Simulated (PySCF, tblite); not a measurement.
**C₅H₁₁B₂PS: geometry, infrared bands and NMR shifts**

What infrared bands and NMR shifts should C₅H₁₁B₂PS (`BPB(CC#C)SCC`) show?

Computed with tblite 0.8.0 and PySCF 2.14.0, with density-fitted response routines of our own, on a single molecule in the gas phase. Atoms are numbered from 0 throughout.

## (1) Starting geometry

20 atoms, charge 0, multiplicity 1; geometry from: force field or distance geometry start.

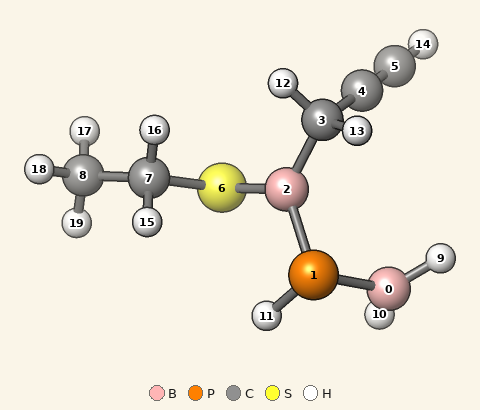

As it starts; boron pink, phosphorus orange, carbon grey, sulfur yellow, hydrogen white, atoms numbered; sticks join atoms by distance.

## (2) Relaxing the molecule with GFN2-xTB

Job settings and geometry (Å):

```
{"job": {"kind": "relax", "xc": "GFN2-xTB", "basis": "xTB"}, "charge": 0, "multiplicity": 1}
B     -2.484900    -2.200100    -0.143500
P     -1.166600    -1.667900    -1.445700
B     -0.589200    -0.133800    -0.413700
C     -1.369600     1.260200    -0.584800
C     -2.027400     1.605600     0.691000
C     -2.573400     1.898800     1.717600
S      0.822000    -0.283700     0.817200
C      2.114100     0.152000    -0.391600
C      3.481700     0.116000     0.267800
H     -3.529200    -1.624100    -0.103900
H     -2.180800    -2.864400     0.779200
H     -0.146400    -2.554500    -0.886900
H     -0.651500     2.049000    -0.843500
H     -2.131800     1.166100    -1.376000
H     -3.047200     2.164100     2.632300
H      2.092100    -0.581600    -1.221700
H      1.919900     1.169800    -0.793200
H      3.512000     0.847300     1.099800
H      4.256400     0.387100    -0.471800
H      3.694500    -0.895100     0.668200
```

The run is started by

```
> OMP_NUM_THREADS=1 python probes_run.py task.json out
```

This one command runs all jobs of the session in turn.

What it wrote:

```text
step      E/eV     max force
  0    -664.87070    2.073
  1    -665.00703    1.450
  2    -664.97824    5.468
  3    -665.13666    1.215
  4    -665.15660    0.379
  5    -665.17417    0.333
  6    -665.18794    0.329
  7    -665.19530    0.262
  8    -665.20388    0.199
  9    -665.20870    0.209
 10    -665.21431    0.224
 11    -665.22149    0.245
 12    -665.23313    0.308
 13    -665.24866    0.346
 14    -665.26573    0.274
 15    -665.27875    0.219
 16    -665.28529    0.169
 17    -665.29098    0.180
 18    -665.29728    0.180
 19    -665.30301    0.184
 20    -665.30745    0.141
 21    -665.31113    0.126
 22    -665.31519    0.182
 23    -665.32007    0.246
 24    -665.32541    0.269
 25    -665.33102    0.211
 26    -665.33583    0.135
 27    -665.33918    0.119
 28    -665.34219    0.154
 29    -665.34692    0.158
 30    -665.35109    0.163
 31    -665.35462    0.126
 32    -665.35740    0.132
 33    -665.36072    0.195
 34    -665.36478    0.186
 35    -665.36850    0.128
 36    -665.37108    0.116
 37    -665.37321    0.159
 38    -665.37559    0.186
 39    -665.38054    0.165
 40    -665.38326    0.112
 41    -665.38590    0.128
 42    -665.38772    0.118
 43    -665.38986    0.121
 44    -665.39217    0.119
 45    -665.39453    0.113
 46    -665.39651    0.088
 47    -665.39834    0.114
 48    -665.40060    0.134
 49    -665.40366    0.156
 50    -665.40728    0.156
 51    -665.41059    0.138
 52    -665.41338    0.188
 53    -665.41618    0.134
 54    -665.42027    0.125
 55    -665.42389    0.108
 56    -665.42627    0.116
 57    -665.42810    0.112
 58    -665.42988    0.105
 59    -665.43201    0.130
 60    -665.43466    0.114
 61    -665.43731    0.116
 62    -665.43923    0.088
 63    -665.44050    0.102
 64    -665.44179    0.082
 65    -665.44294    0.077
 66    -665.44410    0.096
 67    -665.44523    0.085
 68    -665.44633    0.078
 69    -665.44747    0.082
 70    -665.44878    0.077
 71    -665.45027    0.117
 72    -665.45184    0.091
 73    -665.45372    0.199
 74    -665.45611    0.122
 75    -665.45971    0.152
 76    -665.46176    0.145
 77    -665.46502    0.146
 78    -665.46841    0.145
 79    -665.47237    0.129
 80    -665.47591    0.113
 81    -665.47920    0.162
 82    -665.48218    0.156
 83    -665.48615    0.157
 84    -665.49067    0.137
 85    -665.49416    0.114
 86    -665.49683    0.131
 87    -665.50014    0.133
 88    -665.50432    0.131
 89    -665.51013    0.159
 90    -665.51718    0.252
 91    -665.52465    0.282
 92    -665.53121    0.403
 93    -665.52874    0.386
 94    -665.54423    0.194
 95    -665.55016    0.160
 96    -665.56256    0.204
 97    -665.56875    0.239
 98    -665.57723    0.262
 99    -665.58746    0.299
100    -665.59426    0.232
101    -665.60358    0.191
102    -665.61792    0.467
103    -665.61056    0.544
104    -665.63716    0.195
105    -665.64471    0.271
106    -665.65088    0.398
107    -665.66007    0.166
108    -665.66487    0.156
109    -665.67134    0.785
110    -665.67815    0.320
111    -665.68109    0.196
112    -665.68693    0.145
113    -665.69144    0.221
114    -665.69564    0.389
115    -665.69967    0.240
116    -665.70627    0.204
117    -665.71181    0.175
118    -665.71781    0.198
119    -665.72439    0.215
120    -665.73456    0.229
121    -665.74357    0.222
122    -665.74797    0.267
123    -665.75178    0.271
124    -665.76114    0.223
125    -665.76491    0.177
126    -665.77070    0.155
127    -665.78024    0.191
128    -665.78538    0.179
129    -665.79196    0.236
130    -665.79912    0.288
131    -665.80486    0.339
132    -665.81159    0.171
133    -665.81505    0.116
134    -665.81808    0.133
135    -665.82182    0.103
136    -665.82492    0.139
137    -665.82790    0.120
138    -665.83112    0.098
139    -665.83290    0.140
140    -665.83507    0.183
141    -665.83781    0.191
142    -665.84157    0.100
143    -665.84419    0.100
144    -665.84748    0.188
145    -665.85045    0.137
146    -665.85334    0.095
147    -665.85608    0.164
148    -665.85882    0.115
149    -665.86025    0.210
150    -665.86306    0.133
151    -665.86591    0.251
152    -665.86901    0.114
153    -665.87237    0.158
154    -665.87569    0.189
155    -665.87783    0.082
156    -665.87915    0.081
157    -665.88031    0.104
158    -665.88207    0.079
159    -665.88504    0.105
160    -665.88737    0.141
161    -665.88996    0.173
162    -665.89264    0.163
163    -665.89517    0.129
164    -665.89691    0.157
165    -665.89850    0.110
166    -665.89966    0.078
167    -665.90084    0.065
168    -665.90223    0.093
169    -665.90377    0.104
170    -665.90539    0.080
171    -665.90716    0.117
172    -665.90896    0.097
173    -665.91070    0.165
174    -665.91215    0.095
175    -665.91345    0.183
176    -665.91458    0.125
177    -665.91546    0.081
178    -665.91610    0.050
179    -665.91652    0.044
180    -665.91685    0.067
181    -665.91723    0.078
182    -665.91775    0.070
183    -665.91846    0.076
184    -665.91929    0.069
185    -665.92012    0.051
186    -665.92084    0.066
187    -665.92154    0.088
188    -665.92237    0.097
189    -665.92350    0.083
190    -665.92493    0.087
191    -665.92659    0.102
192    -665.92825    0.101
193    -665.92998    0.099
194    -665.93139    0.101
195    -665.93270    0.092
196    -665.93341    0.071
197    -665.93395    0.042
198    -665.93433    0.056
199    -665.93474    0.044
200    -665.93516    0.047
201    -665.93554    0.042
202    -665.93581    0.046
203    -665.93602    0.040
204    -665.93623    0.039
205    -665.93645    0.035
206    -665.93664    0.034
207    -665.93680    0.031
208    -665.93696    0.026
209    -665.93715    0.031
210    -665.93742    0.037
211    -665.93778    0.058
212    -665.93821    0.062
213    -665.93859    0.045
214    -665.93888    0.029
215    -665.93909    0.028
216    -665.93925    0.032
217    -665.93937    0.025
218    -665.93949    0.029
219    -665.93960    0.031
220    -665.93971    0.024
221    -665.93979    0.020
222    -665.93984    0.016
223    -665.93988    0.011
224    -665.93990    0.009
```

Relaxation path: (not every step is listed) (the energy doesn't fall at every step)

```
step  energy from step 0 (eV)  largest force (eV/Å)
   0                   0.0000                2.0729
   1                  -0.1363                1.4497
   2                  -0.1075                5.4684
   3                  -0.2660                1.2155
   4                  -0.2859                0.3786
   5                  -0.3035                0.3326
   6                  -0.3172                0.3293
   7                  -0.3246                0.2615
   8                  -0.3332                0.1990
  29                  -0.4762                0.1582
  50                  -0.5366                0.1556
  71                  -0.5796                0.1168
  92                  -0.6605                0.4030
 113                  -0.8207                0.2208
 134                  -0.9474                0.1328
 155                  -1.0071                0.0817
 176                  -1.0439                0.1250
 197                  -1.0632                0.0421
 218                  -1.0688                0.0290
 219                  -1.0689                0.0310
 220                  -1.0690                0.0242
 221                  -1.0691                0.0195
 222                  -1.0691                0.0161
 223                  -1.0692                0.0114
 224                  -1.0692                0.0092
```

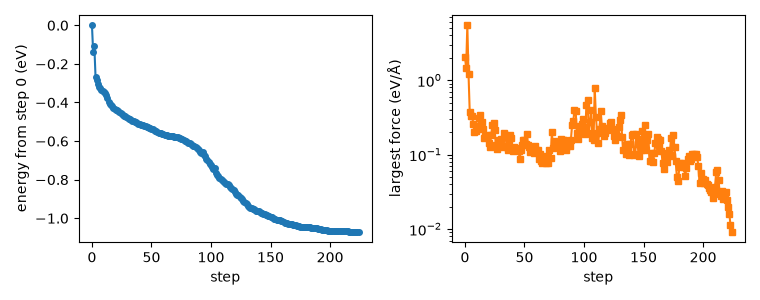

Energy and largest force along the relaxation.

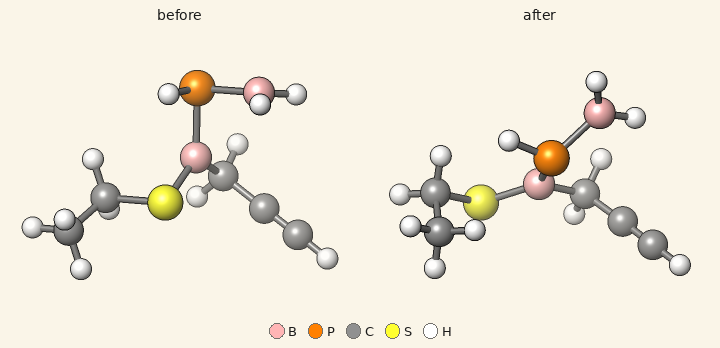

The geometry before (left) and after (right).

Close pairs (by a distance rule), those that changed most:

```
  bond  before (Å)  after (Å)  change (Å)
 B0–P1       1.928      1.804      -0.124
 B2–S6       1.879      1.784      -0.095
P1–H11       1.463      1.376      -0.087
 P1–B2       1.937      1.852      -0.085
 C3–C4       1.476      1.451      -0.026
 B0–H9       1.193      1.169      -0.024
C7–H16       1.111      1.090      -0.022
C8–H17       1.108      1.088      -0.020
```

The final coordinates are the input of the step that follows.

## (3) Vibrational analysis with GFN2-xTB

Job settings and geometry (Å):

```
{"job": {"kind": "ir", "xc": "GFN2-xTB", "basis": "xTB"}, "charge": 0, "multiplicity": 1}
B     -2.161645    -2.013212    -0.124007
P     -0.566171    -1.215625     0.148023
B     -0.355104     0.500581    -0.513929
C     -1.611030     1.492078    -0.437231
C     -2.167961     1.508566     0.902241
C     -2.592685     1.508519     2.021467
S      1.142566     1.217286    -1.165558
C      2.462379    -0.051648    -1.017815
C      2.939962    -0.196277     0.413320
H     -3.136255    -1.370938    -0.058910
H     -2.205868    -3.172861    -0.265064
H      0.456617    -2.026452    -0.287538
H     -1.339663     2.515500    -0.713536
H     -2.402220     1.174149    -1.125212
H     -2.987986     1.522360     2.992671
H      2.075391    -0.990526    -1.414249
H      3.263538     0.304749    -1.664507
H      3.292824     0.761059     0.790416
H      3.757246    -0.913539     0.460941
H      2.130916    -0.543092     1.055438
```

What it wrote:

```text
mode    cm-1     km/mol
  1      21.7      0.09
  2      58.8      1.14
  3      61.8      0.32
  4     101.4      0.22
  5     103.2      0.24
  6     133.4      1.26
  7     177.5      0.34
  8     210.7      4.38
  9     218.2      0.93
 10     248.9      0.45
 11     286.0      1.28
 12     295.7      2.66
 13     308.7      7.59
 14     350.4      3.06
 15     414.2     16.47
 16     511.2      3.49
 17     537.3     18.45
 18     634.7     18.96
 19     651.0     29.43
 20     675.6      2.26
 21     715.4     23.62
 22     762.8     16.56
 23     768.7    130.01
 24     790.3      1.69
 25     835.7     10.65
 26     872.8     61.59
 27     938.3     73.30
 28     973.8     61.46
 29    1014.8      7.32
 30    1024.4     35.53
 31    1037.1     22.35
 32    1081.4      1.84
 33    1116.6     13.44
 34    1156.7     96.01
 35    1220.7      2.15
 36    1233.9     43.09
 37    1251.2     12.19
 38    1405.7      8.21
 39    1438.9      7.01
 40    1447.6      1.15
 41    1482.1      4.61
 42    1490.8      1.25
 43    2289.3     30.44
 44    2376.4     98.09
 45    2631.5    119.68
 46    2675.1    100.30
 47    2924.9     19.46
 48    2956.4     25.13
 49    2973.3     13.12
 50    2999.8      2.56
 51    3016.7     29.05
 52    3024.5     28.16
 53    3042.0     14.00
 54    3398.8      3.52
```

The strongest bands and the atoms that carry them (share of the mass-weighted mode):

```
cm⁻¹  km/mol                                atoms
 769   130.0  H9 21 %, B2 14 %, H10 14 %, B0 10 %
 873    61.6                    H11 49 %, B2 12 %
 938    73.3           B2 43 %, H11 17 %, C3 11 %
 974    61.5                     B2 34 %, C3 31 %
1157    96.0           H9 41 %, H10 40 %, B0 18 %
2376    98.1                             H11 97 %
2632   119.7                    H10 52 %, H9 45 %
2675   100.3           H9 48 %, H10 41 %, B0 11 %
```

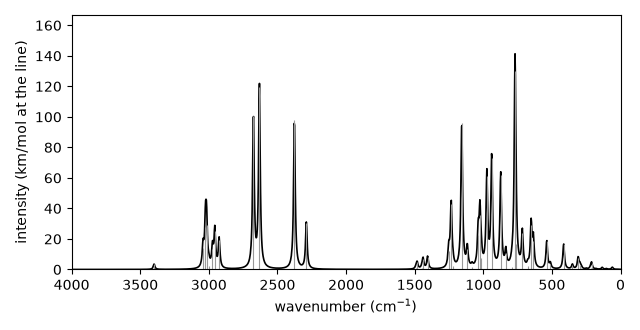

The infrared spectrum from these modes, unscaled. Lines are broadened to a width of 14 cm⁻¹ (Lorentzian).

## (4) NMR shieldings: PBE0/pcSseg-1

Same as in step 3 but for these lines:

```diff
@@ -1,2 +1,2 @@
-{"job": {"kind": "ir", "xc": "GFN2-xTB", "basis": "xTB"}, "charge": 0, "multiplicity": 1}
+{"job": {"kind": "nmr", "xc": "PBE0", "basis": "pcSseg-1"}, "charge": 0, "multiplicity": 1}
 B     -2.161645    -2.013212    -0.124007
```

Level: GIAO PBE0/pcSseg-1 NMR shielding, non-relativistic, gas phase.

What it wrote:

```text
coarse grid: 17672 points
cycle   1  E = -985.5934064377  dE =  9.648e-01  |g| = 4.306e-01  |ddm| = 4.181e+00
cycle   2  E = -985.6035506507  dE = -1.014e-02  |g| = 3.928e-01  |ddm| = 1.045e+00
cycle   3  E = -985.6466454701  dE = -4.309e-02  |g| = 5.255e-02  |ddm| = 4.843e-01
cycle   4  E = -985.6470596586  dE = -4.142e-04  |g| = 3.989e-02  |ddm| = 9.606e-02
cycle   5  E = -985.6474577864  dE = -3.981e-04  |g| = 1.340e-02  |ddm| = 4.278e-02
cycle   6  E = -985.6475002526  dE = -4.247e-05  |g| = 3.449e-03  |ddm| = 1.478e-02
cycle   7  E = -985.6475032940  dE = -3.041e-06  |g| = 9.598e-04  |ddm| = 4.533e-03
final grid: 161224 points
cycle   8  E = -985.7014000257  dE = -5.308e-05  |g| = 9.756e-03  |ddm| = 4.565e-02
cycle   9  E = -985.7013852492  dE =  1.478e-05  |g| = 1.225e-02  |ddm| = 2.229e-02
cycle  10  E = -985.7014246093  dE = -3.936e-05  |g| = 1.939e-03  |ddm| = 1.375e-02
cycle  11  E = -985.7014255159  dE = -9.066e-07  |g| = 5.283e-04  |ddm| = 1.881e-03
cycle  12  E = -985.7014255832  dE = -6.735e-08  |g| = 1.578e-04  |ddm| = 6.018e-04
cycle  13  E = -985.7014255896  dE = -6.364e-09  |g| = 3.598e-05  |ddm| = 2.140e-04
cycle  14  E = -985.7014255899  dE = -3.633e-10  |g| = 1.329e-05  |ddm| = 6.372e-05
converged SCF energy = -985.7014255899

GIAO shielding tensors (ppm)
atom      isotropic    diamagn.    paramagn.     s11        s22        s33       span
  0 B       29.928     197.314    -167.386    -59.224      3.811    145.197    204.422
  1 P      381.308     973.007    -591.699    194.043    448.929    500.953    306.911
  2 B       34.687     194.399    -159.712    -17.519      5.667    115.913    133.431
  3 C      170.616     249.886     -79.270    155.661    171.029    185.159     29.498
  4 C       98.590     265.127    -166.536     -5.948     10.051    291.668    297.616
  5 C      110.419     258.070    -147.651     37.891     43.482    249.885    211.994
  6 S      380.634    1060.102    -679.468    209.621    406.922    525.359    315.738
  7 C      154.193     253.602     -99.409    133.717    155.898    172.965     39.247
  8 C      168.302     249.194     -80.893    150.654    168.295    185.956     35.301
  9 H       23.637      30.288      -6.651     16.053     25.981     28.878     12.825
 10 H       23.808      29.432      -5.624     16.634     26.670     28.121     11.488
 11 H       27.047      33.939      -6.892     21.721     28.229     31.190      9.468
 12 H       29.277      27.783       1.495     24.425     29.597     33.810      9.385
 13 H       28.963      27.348       1.615     25.203     27.045     34.641      9.438
 14 H       30.308      34.780      -4.471     25.017     25.252     40.656     15.638
 15 H       28.777      33.390      -4.613     24.918     27.786     33.628      8.710
 16 H       28.947      30.445      -1.498     23.046     27.504     36.289     13.242
 17 H       30.369      30.145       0.223     26.324     28.405     36.378     10.054
 18 H       30.382      28.419       1.963     25.743     26.779     38.624     12.882
 19 H       30.014      32.095      -2.081     24.636     31.296     34.109      9.473
```

Wall time 82 s (1 thread of Arm Neoverse N1, shared host); peak memory 0.93 GiB.

Shifts follow as δ = σ(reference) − σ, with reference shieldings (ppm) from runs at the same level and on the same kind of geometry: 1H TMS 31.72, 13C TMS 186.9, 31P H3PO4 318.4, 11B BF3·OEt2 100.1, 33S CS2 504. The references are single molecules in the gas phase, so shifts against H2O, NH3, PH3, H3PO4 or CFCl3 are not on the usual liquid scales and can be off by tens of ppm. Atoms listed in one row are averaged.

```
        atoms                                    environment  σ (ppm)  δ (ppm)  δ scaled to CDCl3
           C4                                  alkyne carbon     98.6     88.3               84.3
           C5                         terminal alkyne carbon    110.4     76.5               72.8
           C7                            sp3 CH2 bonded to S    154.2     32.7               25.6
           C8                                  methyl carbon    168.3     18.6               16.3
           C3                propargylic sp3 CH2 bonded to B    170.6     16.3               14.0
      H9, H10                hydrogen on a boron bonded to P    23.72     7.99                  –
          H11         hydrogen on a phosphorus bonded to 2 B    27.05     4.67                  –
     H15, H16             hydrogen on an sp3 CH2 bonded to S    28.86     2.86               2.80
     H12, H13  hydrogen on a propargylic sp3 CH2 bonded to B    29.12     2.60               2.55
H17, H18, H19                    hydrogen on a methyl carbon    30.25     1.46               1.48
          H14           hydrogen on a terminal alkyne carbon    30.31     1.41               1.43
           B0                         boron bonded to P, 2 H     29.9     70.1                  –
           B2                        boron bonded to C, P, S     34.7     65.4                  –
           P1                    phosphorus bonded to 2 B, H    381.3    -62.9                  –
           S6                          sulfur bonded to C, B      381      123                  –
```

The scaled column applies a straight-line fit of computed shieldings to shifts measured in CDCl3, with any fitted terms for Cl, Br or S neighbours (root-mean-square error 0.16 ppm for H, 1.9 ppm for C).

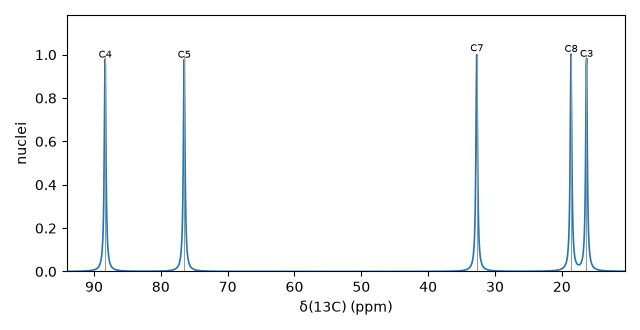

13C lines at the computed shifts, without couplings. Lines are broadened to a width of 0.29 ppm (Lorentzian).

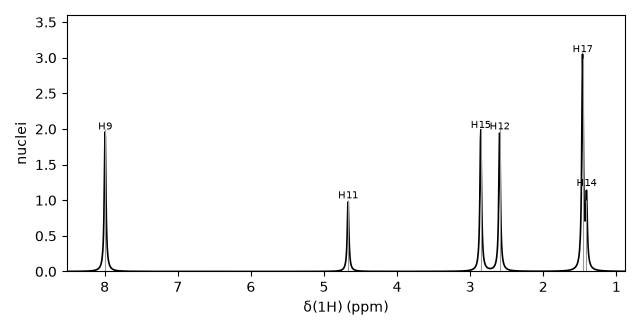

1H lines at the computed shifts, without couplings. Lines are broadened to a width of 0.03 ppm (Lorentzian).

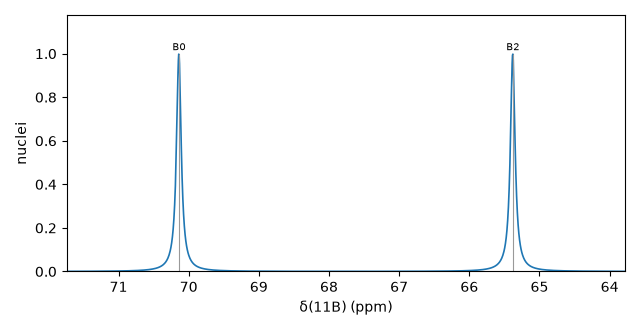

11B lines at the computed shifts, without couplings. Lines are broadened to a width of 0.08 ppm (Lorentzian).

The run also stored atomic charges by several schemes (e):

```
atoms  Mulliken    IAO  Hirshfeld  ESP fit
   B0     -0.05  -0.26       0.04     0.10
   P1     -0.14   0.29       0.05    -0.22
   B2      0.31  -0.13       0.07     0.26
   C3     -0.31  -0.40      -0.12    -0.46
   C4      0.11  -0.02      -0.04     0.14
   C5     -0.40  -0.26      -0.13    -0.50
   S6     -0.12   0.14       0.01    -0.28
   C7     -0.38  -0.33      -0.06     0.18
   C8     -0.28  -0.42      -0.12    -0.20
```

IAO charges:

B0 -0.26; P1 0.29; B2 -0.13; C3 -0.40; C4 -0.02; C5 -0.26; S6 0.14; C7 -0.33; C8 -0.42; H9 0.04; H10 0.04; H11 -0.01; H12 0.17; H13 0.18; H14 0.20; H15 0.15; H16 0.16; H17 0.15; H18 0.15; H19 0.15

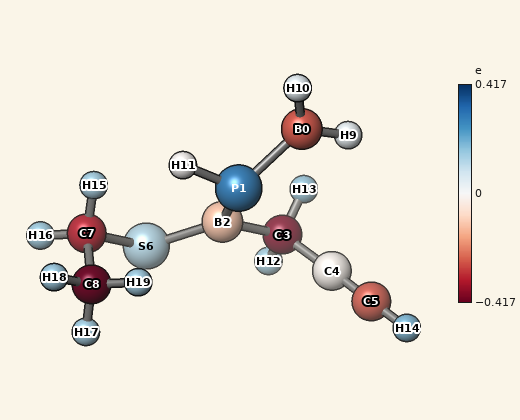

IAO charges, as colours on the atoms.

Mayer bond orders: B0–P1 1.29, P1–B2 1.10, B2–C3 0.93, C3–C4 1.10, C4–C5 2.57, B2–S6 1.27, S6–C7 0.99, C7–C8 1.03.

## (5) What came out

| quantity | value |
| --- | --- |
| strongest single infrared mode (GFN2-xTB) | 769 cm⁻¹, 130 km/mol |
| zero-point energy (GFN2-xTB) | 92.0 kcal/mol |
| 13C shifts against TMS (PBE0/pcSseg-1) | 88.3, 76.5, 32.7, 18.6, 16.3 ppm |
| 1H shifts against TMS (PBE0/pcSseg-1, means over atoms taken as alike) | 7.99, 4.67, 2.86, 2.60, 1.46, 1.41 ppm |
| 11B shifts against BF3·OEt2 (PBE0/pcSseg-1) | 70.1, 65.4 ppm |
| 31P shifts against H3PO4 (PBE0/pcSseg-1) | -62.9 ppm |
| 33S shifts against CS2 (PBE0/pcSseg-1) | 123 ppm |

In words: The optimisation took 224 steps and gained 1.069 eV; among the close pairs (by a distance rule), B0–P1 changed most, from 1.928 to 1.804 Å. No mode is imaginary among the 54: a minimum at this level. The strongest single mode, at 769 cm⁻¹, is spread over several atoms, H9, B2, H10, B0 among them. Unscaled tight-binding wavenumbers are off by several per cent, some by more. Its intensities can rank the bands wrongly.
